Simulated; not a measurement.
## Converging the field response of a BaO (001) film

Which settings does the induced dipole of a BaO (001) film need, and which can be cut?

Method: plane-wave DFT, PBE, built-in PAW, in the first sound run; inputs show where later runs differ.

### Step 1. The structure

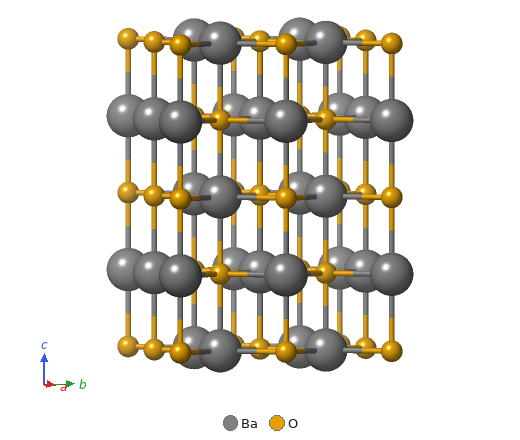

Start, viewed from the side, with the c axis up; barium grey, oxygen orange. 2×2×1 cells are drawn. Some periodic images of atoms are drawn too.

The cell holds 10 atoms: 5 Ba and 5 O. Cell: a = 3.917 Å, b = 3.917 Å, c = 29.080 Å, α = 90.0°, β = 90.0°, γ = 90.0°. It derives from BaO (rocksalt BaO). Vacuum lies along c.

### Step 2. Run, setting first choice

The first choice: the default cutoff of 420 eV, a 8×8×1 mesh, 18 Å of vacuum, 0.1 V/Å and a tight threshold. Each later run changes one input against this one; other functionals and files bring their own cutoffs.

File input.yaml:

```yaml
crystal:
  lattice:
    - [3.91737157, 0.0, 0.0]
    - [0.0, 3.91737157, 0.0]
    - [0.0, 0.0, 29.08]
  atoms:
    - { symbol: Ba, position: [0.5, 0.5, 0.3094910591] }
    - { symbol: O, position: [0.0, 0.0, 0.3094910591] }
    - { symbol: Ba, position: [0.0, 0.0, 0.4047455296] }
    - { symbol: O, position: [0.5, 0.5, 0.4047455296] }
    - { symbol: Ba, position: [0.5, 0.5, 0.5] }
    - { symbol: O, position: [0.0, 0.0, 0.5] }
    - { symbol: Ba, position: [0.0, 0.0, 0.5952544704] }
    - { symbol: O, position: [0.5, 0.5, 0.5952544704] }
    - { symbol: Ba, position: [0.5, 0.5, 0.6905089409] }
    - { symbol: O, position: [0.0, 0.0, 0.6905089409] }
kpoints:
  mp_grid: { grid: [8, 8, 1] }
hamiltonian:
  xc: pbe
scf:
  occupations: { method: fixed }
  convergence: { dr2_threshold: 1.0e-10 }
efield:
  axis: 3
  dipole_correction: true
  ramp_position: 0.97
  ramp_width: 0.06
  amplitude: 0.1
output:
  write_potential: true
  write_density: true
  volumetric_format: npy
```

On the command line:

```bash
$ dft run input.yaml --threads 4 --pin off --max-ram 6144MiB --backend cpu --events-out ev --progress --plain --runs-dir out
```

Numbers of over 12 decimals in the logs are rounded to 6 here.

The log of the run:

```text
Engine: dft, x86_64-unknown-linux-gnu
Pseudopotentials: kind: paw
Pseudopotential: Ba, paw, valence charge 10, recommended cutoff 420 eV (normal), Ba.paw
Pseudopotential: O, paw, valence charge 6, recommended cutoff 420 eV (normal), O.paw
Functional definition: PBE
  parameter kappa = 0.804
  parameter beta = 0.066725
  exchange = pbe_x(kappa = kappa, mu = beta*pi^2/3)
  correlation = pbe_c(beta = beta)
Crystal: 10 atoms, lattice volume = 446.256 Å³
Basis set: ecut = 420 eV, 8809 PW (Γ)
Bands: 50, of which v1, the nominal top of the filled ones, is band 40 counted from 1 (39 counted from 0)
Symmetry: 8 space group operations
k-points: 15 of 64
Non-local potential: Ba, projectors of the file, l = 0: 3, l = 1: 2, l = 2: 2, l = 3: 2
Non-local potential: O, projectors of the file, l = 0: 2, l = 1: 2, l = 2: 1
PAW form: soft (Blöchl's): semilocal exchange-correlation on the pseudo side does not see the compensation charge
PAW one-centre angular grid: Ba, 194 points (default); XC on 64 Gauss nodes
PAW one-centre angular grid: O, 110 points (default); XC on 64 Gauss nodes
Initial density: superposition of atomic densities (neutral atoms: chi_scale 0, normalization atom, screened)
Initial wavefunctions: pseudopotential atomic-orbital guess
Functional: x = pbe(κ = 0.804, μ = 0.219515), c = pbe(β = 0.066725)
SCF iter   1: F=—  HF=-32611.848052 eV  |F-HF|=—  |Δ(HF+E_count)|=         —  Δρ=9.37e-2  dr2=5.56e1  ethr=3.10e-3  p=0.128 e·Å  D=5.19e-2 V/Å  ΔV_dip=-1.51 eV  dr2_dipole=3.07e-3  V_vac-E_F(+/−)=13.02/11.85 eV  ⟨swp⟩=8.4  Hψ=3330  notcnv=0  defer=115
efield: sawtooth ramp at fractional position 0.9700 (set: `efield.ramp_position`, or a place that a band, a saddle search or an elastic batch's reference lends), width 0.0600; the density the first Hamiltonian is built on has a dipole p = 0.128 e·Å; the dipole correction subtracts the counter field D = 5.19e-2 V/Å, which shifts the + side's vacuum level by -1.51 eV against the − side's; the planar-averaged density in the ramp window peaks in size at 1.1e-6 e/Å³
preconditioner: auto → Resta (q_TF=auto, 2.049 Å⁻¹)  ε∞=2.2  [insulator: Δε(μ)=4.815 eV  Ē_g=13.662 eV  n_scr=62 (ndim 8)  ℏωp=14.7 eV  f_vac=0.443  ε∞_Penn≈2.2  vacuum switching on, ρ_ref=1.4e-2 e/Å³]
SCF iter   2: F=—  HF=-32601.068841 eV  |F-HF|=—  |Δ(HF+E_count)|=    1.08e1  Δρ=8.11e-2  dr2=2.05e1  ethr=3.10e-3  p=0.094 e·Å  D=3.81e-2 V/Å  ΔV_dip=-1.11 eV  dr2_dipole=2.32e-3  V_vac-E_F(+/−)=5.48/3.91 eV  ⟨swp⟩=5.3  Hψ=2097  notcnv=0  defer=111  κ⁻¹=1.0e0(r=1)
SCF iter   3: F=—  HF=-32597.473536 eV  |F-HF|=—  |Δ(HF+E_count)|=    3.60e0  Δρ=1.48e-2  dr2=2.11e0  ethr=3.10e-3  p=0.112 e·Å  D=4.53e-2 V/Å  ΔV_dip=-1.32 eV  dr2_dipole=9.70e-4  V_vac-E_F(+/−)=6.48/5.12 eV  ⟨swp⟩=4.1  Hψ=1809  notcnv=0  defer=97  κ⁻¹=4.3e-3(r=2)
SCF iter   4: F=—  HF=-32597.074085 eV  |F-HF|=—  |Δ(HF+E_count)|=   3.99e-1  Δρ=1.05e-2  dr2=4.17e-1  ethr=2.64e-3  p=0.087 e·Å  D=3.54e-2 V/Å  ΔV_dip=-1.03 eV  dr2_dipole=5.53e-4  V_vac-E_F(+/−)=3.94/2.30 eV  ⟨swp⟩=3.3  Hψ=1226  notcnv=0  defer=108  κ⁻¹=3.1e-3(r=3)
SCF iter   5: F=—  HF=-32597.035824 eV  |F-HF|=—  |Δ(HF+E_count)|=   3.83e-2  Δρ=3.75e-3  dr2=6.13e-2  ethr=5.22e-4  p=0.094 e·Å  D=3.82e-2 V/Å  ΔV_dip=-1.11 eV  dr2_dipole=3.38e-5  V_vac-E_F(+/−)=4.07/2.50 eV  ⟨swp⟩=2.3  Hψ=1251  notcnv=0  defer=113  κ⁻¹=7.2e-4(r=4)
SCF iter   6: F=—  HF=-32597.036565 eV  |F-HF|=—  |Δ(HF+E_count)|=   7.40e-4  Δρ=1.63e-3  dr2=1.53e-2  ethr=7.66e-5  p=0.099 e·Å  D=4.01e-2 V/Å  ΔV_dip=-1.17 eV  dr2_dipole=1.89e-5  V_vac-E_F(+/−)=4.11/2.61 eV  ⟨swp⟩=3.1  Hψ=1229  notcnv=0  defer=115  κ⁻¹=2.5e-5(r=5)
SCF iter   7: F=—  HF=-32597.042013 eV  |F-HF|=—  |Δ(HF+E_count)|=   5.45e-3  Δρ=1.34e-3  dr2=1.40e-2  ethr=1.92e-5  p=0.095 e·Å  D=3.85e-2 V/Å  ΔV_dip=-1.12 eV  dr2_dipole=2.71e-5  V_vac-E_F(+/−)=3.82/2.26 eV  ⟨swp⟩=4.5  Hψ=1312  notcnv=0  defer=120  κ⁻¹=7.7e-6(r=6)
SCF iter   8: F=—  HF=-32597.039159 eV  |F-HF|=—  |Δ(HF+E_count)|=   2.85e-3  Δρ=1.47e-4  dr2=1.19e-4  ethr=1.75e-5  p=0.097 e·Å  D=3.94e-2 V/Å  ΔV_dip=-1.15 eV  dr2_dipole=1.31e-7  V_vac-E_F(+/−)=3.93/2.40 eV  ⟨swp⟩=3.0  Hψ=986  notcnv=0  defer=120  κ⁻¹=7.5e-7(r=7)
SCF iter   9: F=—  HF=-32597.039194 eV  |F-HF|=—  |Δ(HF+E_count)|=   3.50e-5  Δρ=8.56e-5  dr2=3.30e-5  ethr=1.48e-7  p=0.098 e·Å  D=3.95e-2 V/Å  ΔV_dip=-1.15 eV  dr2_dipole=1.94e-7  V_vac-E_F(+/−)=3.95/2.42 eV  ⟨swp⟩=2.2  Hψ=1205  notcnv=0  defer=119  κ⁻¹=2.8e-7(r=8)
SCF iter  10: F=—  HF=-32597.039200 eV  |F-HF|=—  |Δ(HF+E_count)|=   5.54e-6  Δρ=2.80e-5  dr2=3.15e-6  ethr=4.12e-8  p=0.097 e·Å  D=3.95e-2 V/Å  ΔV_dip=-1.15 eV  dr2_dipole=2.48e-10  V_vac-E_F(+/−)=3.94/2.42 eV  ⟨swp⟩=2.0  Hψ=1160  notcnv=0  defer=113  κ⁻¹=7.9e-8(r=8)
SCF iter  11: F=—  HF=-32597.039264 eV  |F-HF|=—  |Δ(HF+E_count)|=   6.45e-5  Δρ=8.54e-6  dr2=2.59e-7  ethr=3.93e-9  p=0.097 e·Å  D=3.95e-2 V/Å  ΔV_dip=-1.15 eV  dr2_dipole=1.23e-9  V_vac-E_F(+/−)=3.94/2.42 eV  ⟨swp⟩=2.1  Hψ=1207  notcnv=0  defer=104  κ⁻¹=2.4e-7(r=8)
SCF iter  12: F=—  HF=-32597.039264 eV  |F-HF|=—  |Δ(HF+E_count)|=   2.10e-7  Δρ=4.42e-6  dr2=6.72e-8  ethr=3.24e-10  p=0.097 e·Å  D=3.95e-2 V/Å  ΔV_dip=-1.15 eV  dr2_dipole=1.44e-10  V_vac-E_F(+/−)=3.94/2.42 eV  ⟨swp⟩=2.0  Hψ=1225  notcnv=0  defer=105  κ⁻¹=3.0e-7(r=8)
SCF iter  13: F=—  HF=-32597.039264 eV  |F-HF|=—  |Δ(HF+E_count)|=   7.05e-8  Δρ=1.46e-6  dr2=7.24e-9  ethr=8.41e-11  p=0.097 e·Å  D=3.95e-2 V/Å  ΔV_dip=-1.15 eV  dr2_dipole=3.62e-12  V_vac-E_F(+/−)=3.94/2.42 eV  ⟨swp⟩=2.0  Hψ=1217  notcnv=0  defer=105  κ⁻¹=7.6e-8(r=8)
SCF iter  14: F=—  HF=-32597.039264 eV  |F-HF|=—  |Δ(HF+E_count)|=   1.37e-8  Δρ=3.28e-7  dr2=3.27e-10  ethr=9.05e-12  p=0.097 e·Å  D=3.95e-2 V/Å  ΔV_dip=-1.15 eV  dr2_dipole=2.53e-13  V_vac-E_F(+/−)=3.94/2.42 eV  ⟨swp⟩=2.0  Hψ=1262  notcnv=0  defer=105  κ⁻¹=6.9e-9(r=8)
SCF iter  15: F=-32597.039264 eV  HF=-32597.039264 eV  |F-HF|=1.02e-10  |Δ(HF+E_count)|=  4.91e-10  Δρ=1.79e-7  dr2=8.23e-11  ethr=1.00e-12  p=0.097 e·Å  D=3.95e-2 V/Å  ΔV_dip=-1.15 eV  dr2_dipole=8.08e-15  V_vac-E_F(+/−)=3.94/2.42 eV  ⟨swp⟩=21.1  Hψ=4724  notcnv=0
SCF 1 converged in 15 iterations: F = -32597.039264 eV  dr2 = 8.23e-11
  greatest PAW one-centre occupation: 0.955 electrons in one spin orbital (limit 2), on the Ba atom at site 6 (counted from 0), in its partial waves of l = 0
WARN: The output density's exchange-correlation potential varies sharply where the density is thin. Do not read a vacuum level from v_tot or v_xc, or from such a field of the output density. On a cell that repeats whose density bears no net charge and no dipole along the vacuum's axis use v_es (v_loc + v_h of the components); under efield.dipole_correction with no amplitude use v_es + v_field, which holds any externa [...]
SCF converged after 15 iterations
Stability not checked: this state was not tested for a lower state beside it, because the mixer in use, unlike msr1, does not test its closes by its own steps (another_mixer; see scf.mixing.algorithm and scf.lower_state_search)
Free energy (F): -32597.039264 eV
Harris-Foulkes:  -32597.039264 eV  (|F-HF|=1.02e-10)
Internal energy: -32597.039264 eV  (E = F + TS)
E sigma→0 (E₀):  -32597.039264 eV
Fermi energy:    2.539559 eV
Dipole field:    D = 0.039467 V/Å  (p = 0.097331 e·Å, saw-weighted, corrected)
Work function:   not extracted (applied field tilts the vacuum); planar V_es + V_field profile in the machine report
Levels:          The Fermi level and band energies are counted from a zero that moves with the ramp; work functions are not
--- Per-component energies (eV) ---
  E_band       = -582.078800
  E_kinetic    = 1719.794399
  E_local      = -54279.885219  (includes V_loc(G=0)·N_el)
  E_nonlocal   = 524.741692
  E_hartree    = 26483.446758
  E_xc         = -1217.937328
  E_vxc        = -1159.921983  (∫ρ·V_xc dr)
  E_paw        = -26916.554244  (= ΣΔE_a)
  E_vpaw       = -353.707410  (= ΣTr[D̂ρ^β])
  E_aug_tail   = 0.011864  (compensation charges beyond the density's cutoff)
  E_efield     = -0.007812  (sawtooth field / dipole correction)
  E_vefield    = -0.005892  (∫n·V_field dr)
  E_ewald      = 21089.350628
  E_smearing   = -0.000000  (= −TS)
  E_closure    = -0.000000  (closes the sum)
  Σ components = -32597.039264   (vs F -32597.039264, Δ=0.00e0)
--- Band table (eV; the first three rows and the last of 15) ---
  k-point 0: bands = [... 36 lower, 2.1152, 2.1800, 2.3573, 2.3573, 4.3550, 4.4725, 4.7687, 5.0253, ... 6 higher]
  k-point 1: bands = [... 36 lower, 1.9462, 2.0967, 2.1497, 2.1878, 4.6342, 4.7228, 5.1178, 5.1969, ... 6 higher]
  k-point 2: bands = [... 36 lower, 1.6077, 1.6936, 1.8075, 2.0396, 5.0717, 5.6341, 5.6954, 6.0240, ... 6 higher]
  k-point 14: bands = [... 36 lower, 2.3000, 2.3000, 2.5396, 2.5396, 4.5431, 4.5431, 5.3780, 5.3780, ... 6 higher]
```

Run time: 11 s. Hardware: 4 threads of Intel Xeon Platinum 8488C (Sapphire Rapids), shared host; peak memory 1 GiB.

This step gave:

```
gap on the k-mesh                       : 1.815 eV
dipole along the normal                 : 0.09733 e·Å
equivalent conductor thickness p/(ε₀AE) : 11.48 Å
```

Running mean over 2.77 Å of the planar mean, with the applied field; the ramp of the sawtooth is left out. Table of electron's electrostatic potential energy less the highest filled level by z:

| z (Å) | electron's electrostatic potential energy less the highest filled level (eV) |
| --- | --- |
| 5.0 | 2.82 |
| 7.5 | 0.0629 |
| 10.0 | -4.12 |
| 12.5 | -4.18 |
| 15.0 | -4.13 |
| 17.5 | -4.03 |
| 20.0 | -3.72 |
| 22.5 | 3.13 |
| 25.0 | 3.68 |

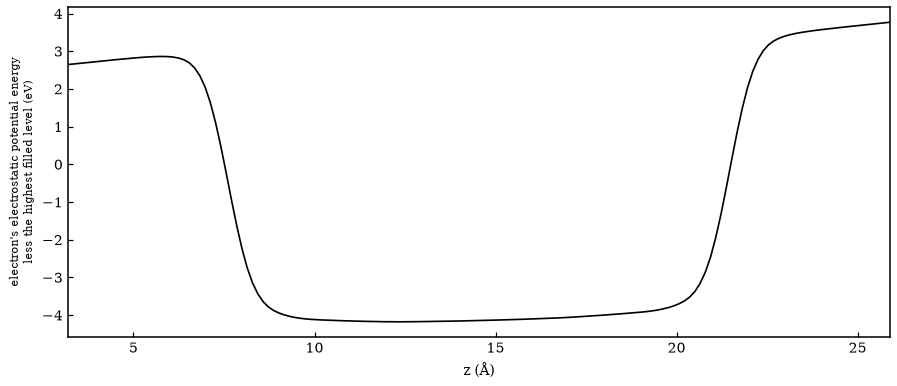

Electron's electrostatic potential energy less the highest filled level against z.

The dipole corresponds to a conductor 11.477 Å thick.

### Step 3. Single point, box 29.1 Å

input.yaml: that of step 2 with these lines changed.

```diff
@@ -29,2 +29,4 @@
   amplitude: 0.1
+basis:
+  ecutwfc: "250 eV"
 output:
```

The log of the run:

```text
Warning: basis.ecutwfc = 250 eV is below the records' recommended 420 eV, and the density's cutoff is lower with it unless basis.ecutrho_ratio is high enough to keep the records' density cutoff: compare with a run at a higher cutoff
[...]
k-point 0: bands = [... 36 lower, 2.1240, 2.1639, 2.3667, 2.3667, 4.3499, 4.4406, 4.7679, 5.0008, ... 6 higher]
  k-point 1: bands = [... 36 lower, 1.9638, 2.0933, 2.1366, 2.2049, 4.6047, 4.7185, 5.1156, 5.1763, ... 6 higher]
  k-point 2: bands = [... 36 lower, 1.5904, 1.6684, 1.8176, 2.0233, 5.0441, 5.6154, 5.6901, 6.0205, ... 6 higher]
  k-point 14: bands = [... 36 lower, 2.2871, 2.2871, 2.5263, 2.5263, 4.5366, 4.5366, 5.3724, 5.3724, ... 6 higher]
[key lines of the parts left out:]
SCF converged after 15 iterations
Free energy (F): -32587.613150 eV
Fermi energy:    2.526258 eV
Dipole field:    D = 0.039568 V/Å  (p = 0.097582 e·Å, saw-weighted, corrected)
```

The job ended after 4.5 s (4 threads; peak memory 0.65 GiB).

The dipole corresponds to a conductor 11.506 Å thick, +0.26 % from the first choice, at 0.43 times its CPU time.

### Step 4. Run, box 29.1 Å

input.yaml: that of step 3 with these lines changed.

```diff
@@ -30,3 +30,3 @@
 basis:
-  ecutwfc: "250 eV"
+  ecutwfc: "330 eV"
 output:
```

The log of the run:

```text
[...]
Crystal: 10 atoms, lattice volume = 446.256 Å³
Basis set: ecut = 330 eV, 6027 PW (Γ)
Bands: 50, of which v1, the nominal top of the filled ones, is band 40 counted from 1 (39 counted from 0)
Symmetry: 8 space group operations
k-points: 15 of 64
[...]
k-point 0: bands = [... 36 lower, 2.1171, 2.1765, 2.3592, 2.3592, 4.3542, 4.4666, 4.7681, 5.0210, ... 6 higher]
  k-point 1: bands = [... 36 lower, 1.9456, 2.0957, 2.1485, 2.1872, 4.6284, 4.7222, 5.1173, 5.1927, ... 6 higher]
  k-point 2: bands = [... 36 lower, 1.6083, 1.6931, 1.8060, 2.0379, 5.0663, 5.6303, 5.6954, 6.0237, ... 6 higher]
  k-point 14: bands = [... 36 lower, 2.2972, 2.2972, 2.5363, 2.5363, 4.5424, 4.5424, 5.3770, 5.3770, ... 6 higher]
[key lines of the parts left out:]
SCF converged after 15 iterations
Free energy (F): -32596.150075 eV
Fermi energy:    2.536314 eV
Dipole field:    D = 0.039477 V/Å  (p = 0.097356 e·Å, saw-weighted, corrected)
```

The job ended after 6.6 s (4 threads; peak memory 0.79 GiB; 25 s of CPU time).

The dipole corresponds to a conductor 11.480 Å thick, +0.03 % from the first choice, at 0.64 times its CPU time.

### Step 5. Run, box 29.1 Å (run 2)

input.yaml: that of step 4 with these lines changed.

```diff
@@ -30,3 +30,3 @@
 basis:
-  ecutwfc: "330 eV"
+  ecutwfc: "600 eV"
 output:
```

The log of the run:

```text
[...]
Crystal: 10 atoms, lattice volume = 446.256 Å³
Basis set: ecut = 600 eV, 14869 PW (Γ)
Bands: 50, of which v1, the nominal top of the filled ones, is band 40 counted from 1 (39 counted from 0)
Symmetry: 8 space group operations
k-points: 15 of 64
[...]
k-point 0: bands = [... 36 lower, 2.1154, 2.1801, 2.3574, 2.3574, 4.3550, 4.4756, 4.7687, 5.0274, ... 6 higher]
  k-point 1: bands = [... 36 lower, 1.9463, 2.0968, 2.1498, 2.1880, 4.6374, 4.7228, 5.1178, 5.1991, ... 6 higher]
  k-point 2: bands = [... 36 lower, 1.6077, 1.6938, 1.8076, 2.0397, 5.0748, 5.6363, 5.6954, 6.0241, ... 6 higher]
  k-point 14: bands = [... 36 lower, 2.2999, 2.2999, 2.5395, 2.5395, 4.5431, 4.5431, 5.3781, 5.3781, ... 6 higher]
[key lines of the parts left out:]
SCF converged after 15 iterations
Free energy (F): -32597.068779 eV
Fermi energy:    2.539462 eV
Dipole field:    D = 0.039465 V/Å  (p = 0.097327 e·Å, saw-weighted, corrected)
```

It took 17 s on 4 threads; peak memory 1.5 GiB; 65 s of CPU time.

The dipole corresponds to a conductor 11.476 Å thick, -0.00 % from the first choice, at 1.7 times its CPU time.

### Step 6. Single point, box 29.1 Å (run 2)

input.yaml: that of step 5 with these lines changed.

```diff
@@ -17,3 +17,3 @@
 kpoints:
-  mp_grid: { grid: [8, 8, 1] }
+  mp_grid: { grid: [1, 1, 1] }
 hamiltonian:
@@ -29,4 +29,2 @@
   amplitude: 0.1
-basis:
-  ecutwfc: "600 eV"
 output:
```

The log of the run:

```text
[...]
Crystal: 10 atoms, lattice volume = 446.256 Å³
Basis set: ecut = 420 eV, 8809 PW (Γ)
Bands: 50, of which v1, the nominal top of the filled ones, is band 40 counted from 1 (39 counted from 0)
Symmetry: 8 space group operations
k-points: 1
[...]
Internal energy: -32580.801698 eV  (E = F + TS)
E sigma→0 (E₀):  -32580.801698 eV
Fermi energy:    2.921723 eV
Dipole field:    D = 0.046917 V/Å  (p = 0.115705 e·Å, saw-weighted, corrected)
Work function:   not extracted (applied field tilts the vacuum); planar V_es + V_field profile in the machine report
[...]
--- Band table (eV) ---
  k-point 0: bands = [... 36 lower, 2.7385, 2.7385, 2.9217, 2.9217, 3.9914, 4.4682, 4.6186, 5.0152, ... 6 higher]
[key lines of the parts left out:]
SCF converged after 15 iterations
Free energy (F): -32580.801698 eV
```

Wall time 1 s (4 threads); peak memory 0.46 GiB.

The dipole corresponds to a conductor 13.643 Å thick, +18.88 % from the first choice, at 0.076 times its CPU time.

### Step 7. Run, box 29.1 Å (run 3)

input.yaml: that of step 6 with these lines changed.

```diff
@@ -17,3 +17,3 @@
 kpoints:
-  mp_grid: { grid: [1, 1, 1] }
+  mp_grid: { grid: [2, 2, 1] }
 hamiltonian:
```

The log of the run:

```text
[...]
Crystal: 10 atoms, lattice volume = 446.256 Å³
Basis set: ecut = 420 eV, 8809 PW (Γ)
Bands: 50, of which v1, the nominal top of the filled ones, is band 40 counted from 1 (39 counted from 0)
Symmetry: 8 space group operations
k-points: 3 of 4
[...]
Work function:   not extracted (applied field tilts the vacuum); planar V_es + V_field profile in the machine report
[...]
--- Band table (eV) ---
  k-point 0: bands = [... 36 lower, 2.1794, 2.2264, 2.4068, 2.4068, 4.3522, 4.4750, 4.7615, 5.0141, ... 6 higher]
  k-point 1: bands = [... 36 lower, 1.3614, 1.4246, 1.5716, 1.9125, 6.4353, 6.5436, 6.8588, 6.8641, ... 6 higher]
  k-point 2: bands = [... 36 lower, 2.3610, 2.3610, 2.5860, 2.5860, 4.5403, 4.5403, 5.3727, 5.3727, ... 6 higher]
[key lines of the parts left out:]
SCF converged after 15 iterations
Free energy (F): -32596.699276 eV
Fermi energy:    2.585987 eV
Dipole field:    D = 0.040216 V/Å  (p = 0.099180 e·Å, saw-weighted, corrected)
```

Run time: 1.9 s. Hardware: 4 threads; peak memory 0.72 GiB; 6.6 s of CPU time.

The dipole corresponds to a conductor 11.695 Å thick, +1.90 % from the first choice, at 0.17 times its CPU time.

### Step 8. Run, box 29.1 Å (run 4)

input.yaml: that of step 7 with these lines changed.

```diff
@@ -17,3 +17,3 @@
 kpoints:
-  mp_grid: { grid: [2, 2, 1] }
+  mp_grid: { grid: [4, 4, 1] }
 hamiltonian:
```

The log of the run:

```text
[...]
Crystal: 10 atoms, lattice volume = 446.256 Å³
Basis set: ecut = 420 eV, 8809 PW (Γ)
Bands: 50, of which v1, the nominal top of the filled ones, is band 40 counted from 1 (39 counted from 0)
Symmetry: 8 space group operations
k-points: 6 of 16
[...]
k-point 0: bands = [... 36 lower, 2.1178, 2.1819, 2.3595, 2.3595, 4.3555, 4.4728, 4.7691, 5.0253, ... 6 higher]
  k-point 1: bands = [... 36 lower, 1.6096, 1.6955, 1.8096, 2.0414, 5.0720, 5.6341, 5.6960, 6.0246, ... 6 higher]
  k-point 2: bands = [... 36 lower, 1.3217, 1.3829, 1.5275, 1.8721, 6.4326, 6.5344, 6.8638, 6.8646, ... 6 higher]
  k-point 5: bands = [... 36 lower, 2.3025, 2.3025, 2.5417, 2.5417, 4.5434, 4.5434, 5.3782, 5.3782, ... 6 higher]
[key lines of the parts left out:]
SCF converged after 15 iterations
Free energy (F): -32597.032819 eV
Fermi energy:    2.541671 eV
Dipole field:    D = 0.039480 V/Å  (p = 0.097364 e·Å, saw-weighted, corrected)
```

It took 3.8 s on 4 threads; peak memory 0.77 GiB.

The dipole corresponds to a conductor 11.481 Å thick, +0.03 % from the first choice, at 0.36 times its CPU time.

(Part 1 of 3 ends here.)

[Logs are printed without paths, hosts, clocks, repeated set-up lines and the standing remarks that a program may print on its own settings, such as how far it seeks lower states.]

[Hosts, paths, dates, database ids (printed as entryN), source tags and the programs' standing remarks are cut or masked in the printed files.]

[Maps of the electrostatic potential energy from the program leave out the sawtooth potential of an applied field or a dipole correction, so their vacuum need not be flat; planar profiles and work functions include it.]
